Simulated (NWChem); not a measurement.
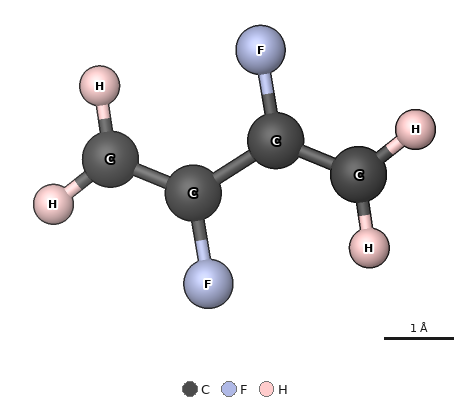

**Figure 1.** The structure as given in the input (ball-and-stick view, seen at a tilt). Bond lengths as drawn: C–C 1.32 to 1.46 Å, C–F 1.34 Å and C–H 1.08 Å.

## Run report: C$_{4}$H$_{4}$F$_{2}$, energy and gradient calculation

C$_{4}$H$_{4}$F$_{2}$, SMILES C=C(F)C(=C)F, computed with HF/3-21G, RHF (NWChem 7.3.0).

The geometry comes from this level: PBE0-D4/def2-TZVP.

## Input
```python
from ase import Atoms
from ase.calculators.nwchem import NWChem

system = Atoms('CCFCCFHHHH', positions=[
    [-0.063400, -1.782400, 0.512500],
    [0.396100, -0.569400, 0.248600],
    [1.688200, -0.270800, 0.429100],
    [-0.379600, 0.559300, -0.247600],
    [0.080000, 1.772200, -0.511900],
    [-1.671800, 0.260800, -0.427600],
    [0.599000, -2.554300, 0.879100],
    [-1.109000, -2.003200, 0.359900],
    [-0.582200, 2.543900, -0.878900],
    [1.125800, 1.992700, -0.360100],
])

calc = NWChem(
    label='test',
    theory='scf',
    memory='2200 mb',
    basis='3-21G',
    basispar='spherical bse',
    scf={'nopen': '0', 'rhf': None, 'thresh': '1e-08', 'maxiter': '80'},
)
system.calc = calc

forces = system.get_forces()
print("Total energy (eV):", round(system.get_potential_energy(), 6))
print("forces (eV/A):")
for s, f in zip(system.symbols, forces):
    print(f"{s:2s} {f[0]:10.5f} {f[1]:10.5f} {f[2]:10.5f}")
print("dipole (e A):", system.get_dipole_moment().round(4))
```

## File test.nwi
```
title "test"

permanent_dir test

scratch_dir test

start test

geometry units angstrom nocenter noautosym noautoz
  C  -6.3399999999999998e-02 -1.7824000000000000e+00 5.1249999999999996e-01
  C  3.9610000000000001e-01 -5.6940000000000002e-01 2.4859999999999999e-01
  F  1.6881999999999999e+00 -2.7079999999999999e-01 4.2909999999999998e-01
  C  -3.7959999999999999e-01 5.5930000000000002e-01 -2.4759999999999999e-01
  C  8.0000000000000002e-02 1.7722000000000000e+00 -5.1190000000000002e-01
  F  -1.6718000000000000e+00 2.6079999999999998e-01 -4.2759999999999998e-01
  H  5.9899999999999998e-01 -2.5543000000000000e+00 8.7909999999999999e-01
  H  -1.1090000000000000e+00 -2.0032000000000001e+00 3.5990000000000000e-01
  H  -5.8220000000000005e-01 2.5438999999999998e+00 -8.7890000000000001e-01
  H  1.1257999999999999e+00 1.9926999999999999e+00 -3.6009999999999998e-01
end

memory 2200 mb

basis spherical bse noprint
   * library 3-21G
end

scf
  nopen 0
  rhf
  thresh 1e-08
  maxiter 80
end

task scf gradient
```

Hardware: 1 thread of Intel Xeon @ 2.90GHz (Ice Lake), 16 GiB of memory available, shared host.

Command:
```bash
export ASE_NWCHEM_COMMAND="nwchem PREFIX.nwi > PREFIX.nwo"
python run.py
```

## Log
```
Total energy (eV): -9543.201652
forces (eV/A):
C    -0.07852    0.67255   -0.21782
C    -1.01008   -1.16728    0.13565
F     1.06516    0.38849    0.10675
C     1.01029    1.16841   -0.13509
C     0.08222   -0.67862    0.21551
F    -1.06469   -0.38803   -0.10691
H    -0.30684    0.33985   -0.16398
H     0.45534    0.04808    0.08181
H     0.30354   -0.33594    0.16409
H    -0.45642   -0.04757   -0.07996
dipole (e A): [ 0.0001 -0.0001 -0.0003]
```

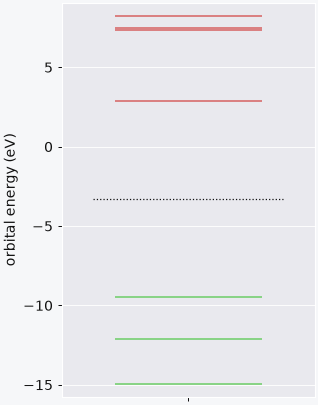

**Figure 2.** Orbital energies near the frontier; the dotted line parts filled from empty levels, and levels within 0.02 eV of each other stand side by side. Highest filled −9.48 eV, lowest empty 2.85 eV, 12.33 eV apart.

## Summary

| quantity | value |
| --- | --- |
| outcome | converged |
| total energy | −350.706195 hartree |
| basis functions | 62 |
| largest force | 1.551 eV/Å |
| HOMO | −9.48 eV |
| LUMO | 2.85 eV |
| dipole moment | 0.00 D |
| wall time | 4.2 s |
| peak memory | 0.098 GiB |
